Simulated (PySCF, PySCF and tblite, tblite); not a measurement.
# 2‐ethylphenol (C8H10O): conformers and averaged spectra, part 3 of 3

PySCF and tblite. Atoms count from 0.

## (14) Couplings, conformer 3: B3LYP/6-31G*+pcJ-1

What the job is given:

```
{"job": {"xc": "B3LYP", "basis": {"default": "6-31G*", "H": "pcJ-1"}, "nuclei": ["H", "F", "P", "Si", "B"], "kind": "j"}, "charge": 0, "multiplicity": 1}
C      2.541985    -0.845128     0.389474
C      1.645291     0.377077     0.254237
C      0.186311     0.087414     0.028607
C     -0.354240    -1.183950    -0.057290
C     -1.711217    -1.377801    -0.267096
C     -2.553489    -0.290913    -0.395165
C     -2.035948     0.990483    -0.312573
C     -0.679304     1.181629    -0.102519
O     -0.139701     2.433580    -0.015759
H      2.240827    -1.456382     1.237399
H      3.570588    -0.528352     0.548265
H      2.509780    -1.452801    -0.512207
H      1.995761     0.997898    -0.575827
H      1.729062     0.993667     1.154276
H      0.287292    -2.045160     0.039889
H     -2.106307    -2.380571    -0.329600
H     -3.611341    -0.432069    -0.558972
H     -2.686955     1.850115    -0.411890
H     -0.838199     3.090514    -0.120712
```

Output:

```text
coarse grid: 15976 points
cycle   1  E = -386.0651001573  dE =  1.450e+00  |g| = 7.211e-01  |ddm| = 4.136e+00
cycle   2  E = -385.9990623079  dE =  6.604e-02  |g| = 9.388e-01  |ddm| = 1.562e+00
cycle   3  E = -386.1794272708  dE = -1.804e-01  |g| = 1.284e-01  |ddm| = 9.270e-01
cycle   4  E = -386.1829447209  dE = -3.517e-03  |g| = 3.594e-02  |ddm| = 1.479e-01
cycle   5  E = -386.1832346837  dE = -2.900e-04  |g| = 1.220e-02  |ddm| = 4.359e-02
cycle   6  E = -386.1832699533  dE = -3.527e-05  |g| = 4.678e-03  |ddm| = 1.630e-02
cycle   7  E = -386.1832757541  dE = -5.801e-06  |g| = 1.138e-03  |ddm| = 6.088e-03
final grid: 154592 points
cycle   8  E = -386.1089436244  dE = -5.820e-05  |g| = 7.552e-03  |ddm| = 4.576e-02
cycle   9  E = -386.1089359755  dE =  7.649e-06  |g| = 9.277e-03  |ddm| = 1.669e-02
cycle  10  E = -386.1089586368  dE = -2.266e-05  |g| = 1.558e-03  |ddm| = 1.054e-02
cycle  11  E = -386.1089592323  dE = -5.954e-07  |g| = 2.677e-04  |ddm| = 1.839e-03
cycle  12  E = -386.1089592465  dE = -1.424e-08  |g| = 1.420e-04  |ddm| = 3.591e-04
cycle  13  E = -386.1089592515  dE = -4.988e-09  |g| = 3.353e-05  |ddm| = 1.637e-04
cycle  14  E = -386.1089592517  dE = -2.485e-10  |g| = 1.013e-05  |ddm| = 4.148e-05
converged SCF energy = -386.1089592517

Indirect spin-spin couplings (Hz)
  i      j    bonds     total        FC       PSO       DSO        SD
  9 H   10 H    2    -14.219   -13.730     2.130    -2.619         -
  9 H   11 H    2    -12.527   -12.084     2.091    -2.534         -
  9 H   12 H    3     15.040    15.887     1.869    -2.716         -
  9 H   13 H    3      3.935     4.002     0.271    -0.338         -
  9 H   14 H    5      0.512    -0.203    -1.494     2.210         -
  9 H   16 H    7     -0.239     0.024     0.499    -0.762         -
  9 H   17 H    6     -0.353    -0.044     0.614    -0.922         -
  9 H   18 H    6     -0.405     0.017     0.921    -1.343         -
 10 H   11 H    2    -14.219   -13.730     2.130    -2.619         -
 10 H   12 H    3      4.159     4.204     0.257    -0.302         -
 10 H   13 H    3      4.145     4.191     0.258    -0.303         -
 10 H   14 H    5     -0.374    -0.120     0.717    -0.971         -
 10 H   15 H    6     -0.195     0.079     0.640    -0.914         -
 10 H   16 H    7     -0.265     0.036     0.632    -0.933         -
 10 H   17 H    6     -0.153     0.144     0.654    -0.951         -
 10 H   18 H    6     -0.390    -0.019     0.877    -1.248         -
 11 H   12 H    3      3.921     3.989     0.273    -0.340         -
 11 H   13 H    3     15.038    15.885     1.869    -2.716         -
 11 H   14 H    5      0.512    -0.204    -1.495     2.211         -
 11 H   16 H    7     -0.239     0.024     0.498    -0.762         -
 11 H   17 H    6     -0.353    -0.044     0.614    -0.922         -
 11 H   18 H    6     -0.406     0.017     0.921    -1.343         -
 12 H   13 H    2    -19.174   -19.117     1.603    -1.659         -
 12 H   14 H    4     -1.687    -1.350     0.738    -1.076         -
 12 H   15 H    5      0.234     0.630     0.780    -1.176         -
 12 H   16 H    6     -1.386    -1.003     0.722    -1.105         -
 12 H   18 H    5     -0.465     0.107     1.247    -1.819         -
 13 H   14 H    4     -1.688    -1.351     0.738    -1.075         -
 13 H   15 H    5      0.234     0.630     0.780    -1.175         -
 13 H   16 H    6     -1.387    -1.004     0.722    -1.105         -
 13 H   18 H    5     -0.462     0.109     1.246    -1.817         -
 14 H   15 H    3      8.661     8.801     0.046    -0.186         -
 14 H   16 H    4      0.658     1.290     1.166    -1.798         -
 14 H   17 H    5     -0.332     0.318     1.173    -1.822         -
 14 H   18 H    5      0.230     0.829     1.187    -1.786         -
 15 H   16 H    3      8.491     8.726     0.209    -0.444         -
 15 H   17 H    4      0.246     0.901     1.183    -1.838         -
 15 H   18 H    6     -0.368     0.102     0.914    -1.384         -
 16 H   17 H    3      8.785     8.972     0.125    -0.312         -
 16 H   18 H    5     -0.167     0.117     0.586    -0.869         -
 17 H   18 H    4      0.624    -0.245    -1.732     2.601         -
```

Run time: 43 s. Hardware: 1 thread of Arm Neoverse V1, shared host; peak memory 1.1 GiB.

This run: HOMO -5.83 eV, LUMO 0.24 eV; dipole 1.16 D.

## (15) Couplings, conformer 4: B3LYP/6-31G*+pcJ-1

What the job is given:

```
{"job": {"xc": "B3LYP", "basis": {"default": "6-31G*", "H": "pcJ-1"}, "nuclei": ["H", "F", "P", "Si", "B"], "kind": "j"}, "charge": 0, "multiplicity": 1}
C      2.520719    -0.650824    -0.310963
C      1.551771     0.521898    -0.223786
C      0.097617     0.146697    -0.043600
C     -0.341530    -1.166129     0.039102
C     -1.682027    -1.470478     0.203470
C     -2.615688    -0.453980     0.288628
C     -2.204080     0.861726     0.209388
C     -0.858696     1.166247     0.044662
O     -0.528422     2.488505    -0.024990
H      2.491542    -1.246397     0.598220
H      3.534392    -0.276553    -0.439716
H      2.283515    -1.287492    -1.159809
H      1.651269     1.114952    -1.141906
H      1.858946     1.155707     0.617909
H      0.370227    -1.973411    -0.025159
H     -1.992815    -2.502537     0.264223
H     -3.662878    -0.682612     0.416493
H     -2.907136     1.677122     0.272608
H      0.423469     2.586811    -0.137718
```

Output:

```text
coarse grid: 15976 points
cycle   1  E = -386.0648590874  dE =  1.449e+00  |g| = 7.221e-01  |ddm| = 4.137e+00
cycle   2  E = -385.9947962542  dE =  7.006e-02  |g| = 9.514e-01  |ddm| = 1.614e+00
cycle   3  E = -386.1786054114  dE = -1.838e-01  |g| = 1.342e-01  |ddm| = 9.779e-01
cycle   4  E = -386.1824732137  dE = -3.868e-03  |g| = 3.874e-02  |ddm| = 1.715e-01
cycle   5  E = -386.1828002749  dE = -3.271e-04  |g| = 1.522e-02  |ddm| = 5.520e-02
cycle   6  E = -386.1828590247  dE = -5.875e-05  |g| = 4.771e-03  |ddm| = 1.998e-02
cycle   7  E = -386.1828648039  dE = -5.779e-06  |g| = 1.252e-03  |ddm| = 5.116e-03
final grid: 154592 points
cycle   8  E = -386.1082051734  dE = -5.983e-05  |g| = 7.458e-03  |ddm| = 4.544e-02
cycle   9  E = -386.1081981152  dE =  7.058e-06  |g| = 9.201e-03  |ddm| = 1.573e-02
cycle  10  E = -386.1082197952  dE = -2.168e-05  |g| = 1.457e-03  |ddm| = 9.448e-03
cycle  11  E = -386.1082202468  dE = -4.516e-07  |g| = 2.582e-04  |ddm| = 1.592e-03
cycle  12  E = -386.1082202581  dE = -1.131e-08  |g| = 1.347e-04  |ddm| = 3.818e-04
cycle  13  E = -386.1082202628  dE = -4.735e-09  |g| = 4.037e-05  |ddm| = 1.674e-04
cycle  14  E = -386.1082202632  dE = -4.151e-10  |g| = 1.016e-05  |ddm| = 5.086e-05
converged SCF energy = -386.1082202632

Indirect spin-spin couplings (Hz)
  i      j    bonds     total        FC       PSO       DSO        SD
  9 H   10 H    2    -14.342   -13.842     2.126    -2.626         -
  9 H   11 H    2    -12.667   -12.206     2.090    -2.551         -
  9 H   12 H    3     14.153    15.003     1.860    -2.711         -
  9 H   13 H    3      4.166     4.219     0.223    -0.276         -
  9 H   14 H    5      0.507    -0.234    -1.550     2.290         -
  9 H   16 H    7     -0.239     0.024     0.497    -0.760         -
  9 H   17 H    6     -0.352    -0.043     0.616    -0.925         -
 10 H   11 H    2    -14.347   -13.847     2.126    -2.625         -
 10 H   12 H    3      4.123     4.155     0.218    -0.249         -
 10 H   13 H    3      4.116     4.147     0.219    -0.250         -
 10 H   14 H    5     -0.363    -0.107     0.724    -0.979         -
 10 H   15 H    6     -0.196     0.078     0.638    -0.911         -
 10 H   16 H    7     -0.268     0.034     0.632    -0.934         -
 10 H   17 H    6     -0.161     0.138     0.656    -0.955         -
 11 H   12 H    3      4.156     4.210     0.223    -0.277         -
 11 H   13 H    3     14.152    15.002     1.861    -2.711         -
 11 H   14 H    5      0.506    -0.234    -1.548     2.289         -
 11 H   16 H    7     -0.239     0.023     0.497    -0.759         -
 11 H   17 H    6     -0.352    -0.043     0.615    -0.924         -
 12 H   13 H    2    -15.018   -14.903     1.697    -1.812         -
 12 H   14 H    4     -1.548    -1.217     0.710    -1.041         -
 12 H   15 H    5      0.210     0.603     0.769    -1.162         -
 12 H   16 H    6     -1.272    -0.890     0.715    -1.097         -
 12 H   18 H    5      0.300    -0.874    -2.424     3.598         -
 13 H   14 H    4     -1.549    -1.219     0.709    -1.039         -
 13 H   15 H    5      0.210     0.603     0.769    -1.162         -
 13 H   16 H    6     -1.273    -0.891     0.715    -1.098         -
 13 H   18 H    5      0.302    -0.874    -2.428     3.603         -
 14 H   15 H    3      8.846     8.991     0.022    -0.166         -
 14 H   16 H    4      0.688     1.318     1.165    -1.796         -
 14 H   17 H    5     -0.273     0.377     1.181    -1.830         -
 14 H   18 H    5     -0.380    -0.028     0.755    -1.107         -
 15 H   16 H    3      8.319     8.546     0.219    -0.445         -
 15 H   17 H    4      0.441     1.099     1.197    -1.856         -
 15 H   18 H    6     -0.353     0.145     0.919    -1.417         -
 16 H   17 H    3      9.147     9.353     0.185    -0.391         -
 17 H   18 H    4     -0.704     0.204     1.790    -2.699         -
```

Run time: 43 s. Hardware: 1 thread of Arm Neoverse V1, shared host; peak memory 1.1 GiB.

In short: HOMO -5.83 eV, LUMO 0.23 eV; dipole 1.75 D.

## (16) Boltzmann average: properties at mPW1PW91/pcSseg-1 in dichloromethane

What the job is given:

```
{"job": {"study": "conf", "smiles": "CCc1ccccc1O", "search": {"seed": 1274, "n_embed": 90, "ff_keep": 18, "window": 3.0, "nmax": 8, "temps": [250, 273.15, 298.15, 323.15, 373.15], "t_ref": 298.15, "order": 0.0005}, "level": {"nmr": {"xc": "mPW1PW91", "basis": "pcSseg-1", "solvent": "dichloromethane"}, "sp": {"xc": "B3LYP", "basis": "def2-SVP", "solvent": "dichloromethane"}, "j": {"xc": "B3LYP", "basis": {"default": "6-31G*", "H": "pcJ-1"}, "nuclei": ["H", "F", "P", "Si", "B"]}}, "kind": "conf"}, "charge": 0, "multiplicity": 1}
C      2.456795    -0.265116     0.563426
C      1.566256    -0.554356    -0.646051
C      0.123596    -0.303921    -0.313437
C     -0.704597    -1.323195     0.127367
C     -2.026628    -1.087014     0.465004
C     -2.540370     0.192223     0.362215
C     -1.731523     1.226028    -0.075031
C     -0.405252     0.987370    -0.408453
O      0.410058     1.993817    -0.839512
H      3.499559    -0.458641     0.322485
H      2.170013    -0.893220     1.404395
H      2.356267     0.776094     0.858842
H      1.695773    -1.593639    -0.954313
H      1.863222     0.096061    -1.470108
H     -0.302323    -2.323190     0.203765
H     -2.651977    -1.898768     0.804627
H     -3.569948     0.390808     0.620000
H     -2.129173     2.229908    -0.159104
H     -0.089552     2.818001    -0.873580
```

Output:

```text
conformer  sym    E(xTB)   E(DFT)   G(298.15 K)  weight  dipole/D
    1     C1      0.000    0.000    0.000   0.6093    1.504
    2     C1      0.458    0.512    0.615   0.2156    2.225
    3     Cs      0.832    0.415    0.906   0.1320    1.452
    4     Cs      1.873    0.969    1.570   0.0431    2.372

mean shielding (ppm) by class
class atoms           250 K   273.15 K   298.15 K   323.15 K   373.15 K
  0 C  0            168.629    168.705    168.778    168.843    168.952
  1 C  1            158.606     158.65    158.692     158.73    158.796
  2 C  2              50.54     50.613     50.683     50.745      50.85
  3 C  3             51.108     51.151     51.192     51.229     51.291
  4 C  4             60.803      60.81     60.818     60.824     60.835
  5 C  5             53.303     53.296     53.289     53.283     53.274
  6 C  6             66.915     66.912      66.91     66.908     66.905
  7 C  7             24.864     24.848     24.833      24.82     24.797
  8 O  8            218.811    218.891    218.967    219.034    219.148
  9 H  9,10,11       30.522     30.519     30.516     30.513     30.508
 10 H  12,13         28.986     28.987     28.987     28.988      28.99
 11 H  14            24.163     24.164     24.164     24.165     24.166
 12 H  15            24.501     24.501       24.5       24.5     24.499
 13 H  16            24.214     24.213     24.211     24.209     24.206
 14 H  17            24.621     24.618     24.616     24.613      24.61
 15 H  18            26.451     26.447     26.444      26.44     26.435
```

The search (ETKDG and KDG, MMFF94s, GFN2-xTB) embedded 90 structures, kept 4 distinct ones after the force field and 4 after xTB; 4 were carried on (window 3.0 kcal/mol at the search's own energies). Energies: B3LYP/def2-SVP in dichloromethane with D3(BJ).

Conformer by conformer (298 K):

```tsv
no.	group	mirror pair	ΔE xTB	ΔE DFT	ΔG	weight (%)	μ (D)	C0–C1–C2–C3 (°)	C2–C7–O8–H18 (°)	A, B, C (GHz)
1	C1	yes	0.00	0.00	0.00	60.9	1.50	-94	179	2.65, 1.46, 1.02
2	C1	yes	0.46	0.51	0.61	21.6	2.23	98	0	2.67, 1.45, 1.02
3	Cs	no	0.83	0.41	0.91	13.2	1.45	0	-180	2.52, 1.48, 0.95
4	Cs	no	1.87	0.97	1.57	4.3	2.37	0	0	2.51, 1.48, 0.94
```

Energies in kcal/mol. ΔG holds xTB vibrations and rotation, symmetry numbers and mirror pairs.

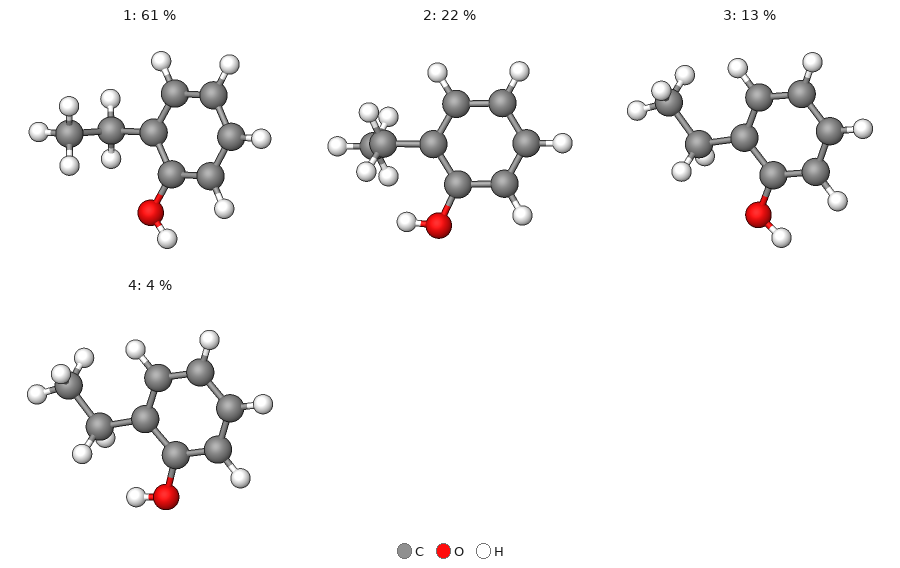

Conformers, most populated first.

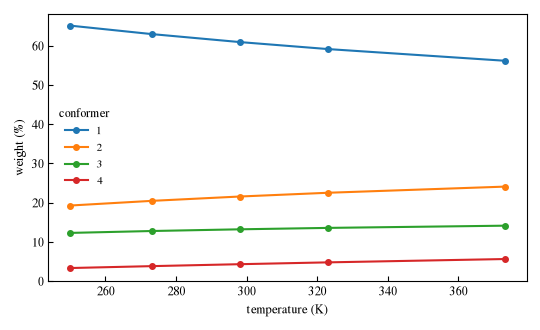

Weights against temperature.

Other ways of weighting, at the same temperature:

```tsv
scheme	1	2	3	4	mean μ (D)
DFT free energy	61	22	13	4	1.69
DFT energy, symmetry counted	57	24	14	6	1.72
DFT energy alone	47	20	23	9	1.72
xTB energy, symmetry counted	62	29	8	1	1.72
xTB free energy	66	26	7	1	1.69
lowest conformer only	100	0	0	0	1.50
equal weights	25	25	25	25	1.89
conformers found from three starts alone	100	0	0	0	1.50
```

Shifts against references run at the same level (1H TMS 31.74, 13C TMS 186.9 ppm of shielding), by class of atoms, at 298 K:

```tsv
atoms	environment	no. 1	no. 2	no. 3	average
C7	aromatic carbon bearing oxygen	161.8	162.1	162.7	162.0
C2	substituted aromatic carbon	137.4	134.3	135.2	136.2
C3	aromatic CH	136.5	136.8	131.5	135.7
C5	aromatic CH	133.5	134.2	132.9	133.6
C4	aromatic CH	126.2	126.0	125.7	126.0
C6	aromatic CH	120.0	120.7	118.8	120.0
C1	sp3 CH2 on an aromatic ring	28.9	28.6	25.8	28.2
C0	methyl carbon	19.5	18.7	12.3	18.1
H14	hydrogen on an aromatic CH	7.59	7.59	7.53	7.58
H16	hydrogen on an aromatic CH	7.50	7.60	7.53	7.53
H15	hydrogen on an aromatic CH	7.23	7.23	7.28	7.24
H17	hydrogen on an aromatic CH	7.09	7.25	7.07	7.13
H18	hydrogen on a phenol-type oxygen	5.24	5.45	5.29	5.30
H12, H13	hydrogen on an sp3 CH2 on an aromatic ring	2.77	2.74	2.76	2.76
H9, H10, H11	hydrogen on a methyl carbon	1.17	1.18	1.45	1.23
O8	phenol-type oxygen	217.8 (σ)	224.6 (σ)	214.6 (σ)	219.0 (σ)
```

Couplings (Hz, B3LYP/6-31G*+pcJ-1; one pair named for each class), from conformers that hold 100 % of the weight:

```tsv
pair	bonds	no. 1	no. 2	no. 3	average
H12–H13	2	-12.1	-14.4	-19.2	-13.7
H9–H10	2	-13.4	-13.8	-13.7	-13.5
H16–H17	3	8.9	9.2	8.8	8.9
H15–H16	3	8.5	8.3	8.5	8.4
H14–H15	3	8.4	8.5	8.7	8.4
H9–H12	3	7.7	7.9	7.7	7.7
H14–H16	4	0.7	0.8	0.7	0.7
H12–H14	4	-0.4	-0.3	-1.7	-0.6
```

Effective distances for nuclear Overhauser effects, ⟨r⁻⁶⟩^(−1/6) over all pairs of two classes (Å): H17···H18 2.35; H14···H15 2.46; H15···H16 2.47; H16···H17 2.47; H9···H12 2.60; H12···H18 2.72; H12···H14 2.73; H9···H14 3.11.

## (17) Outcome

This closing draws on all 3 parts.

| quantity | value |
| --- | --- |
| conformers | 4; the first in weight is no. 1 (C1), 61 % at 298 K |
| root-mean-square dipole | 1.72 D |
| averaged 13C shifts (mPW1PW91/pcSseg-1 in dichloromethane) | 162.0, 136.2, 135.7, 133.6, 126.0, 120.0, 28.2, 18.1 ppm |
| averaged 1H shifts (mPW1PW91/pcSseg-1 in dichloromethane) | 7.58, 7.53, 7.24, 7.13, 5.30, 2.76, 1.23 ppm |

**Reading.** Conformer 1 leads with 61 % at 298 K, and its share goes from 65 % at 250 K to 56 % at 373 K. Among conformers over 5 %, C0 differs by 7.1 ppm, while the average moves by 0.3 ppm from 250 to 373 K. Protons on O, N, S or Se exchange and bind to solvent, so their values hold for the lone molecule only.
